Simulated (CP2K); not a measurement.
# Pair distribution of 55SiO₂–35SrO–10Al₂O₃ (mol %) glass

A 55SiO₂–35SrO–10Al₂O₃ (mol %) glass at 3.32 g/cm³. The cell comes from a melt at 4000 K, run with the pair potential of Pedone and co-workers (2006) and cooled to 300 K at 60 K/ps. After that cell and atoms were relaxed with PBE in CP2K. g(r) compares the number of pairs at each distance with that of a uniform spread of atoms, here smoothed by 0.07 Å. Other pairs aren't drawn.

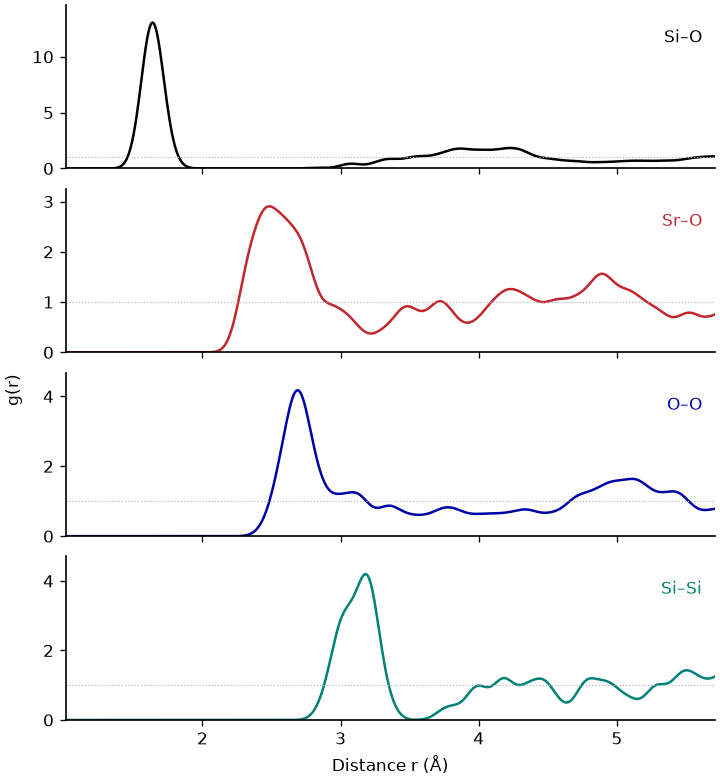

The Si–O bonds average 1.65 Å, with a spread of 0.04 Å, and no Si–O pair lies between 1.78 and 2.82 Å, so neighbours can be counted without a choice of cutoff: every Si atom has four. The first O–O peak is at 2.69 Å, 1.63 times the bond length; in a regular tetrahedron the edge is 1.63 times the distance from the centre to a corner. g(r) of Sr–O peaks at 2.5 Å. Counted to 3.2 Å, a Sr atom has 6.4 O neighbours on average, and 0.1 Å less or more makes that 6.1 or 6.5. The curves end at 5.7 Å, half the width of the periodic box.

Unless a measurement is named, the values are calculated.

The run (CP2K, relaxation, PBE, Sr7Al4Si11O35, 114 atoms, k-mesh 1×1×1, basis DZVP-MOLOPT-SR-GTH) took 12 min on 8 MPI ranks of Arm Neoverse V2, shared host.
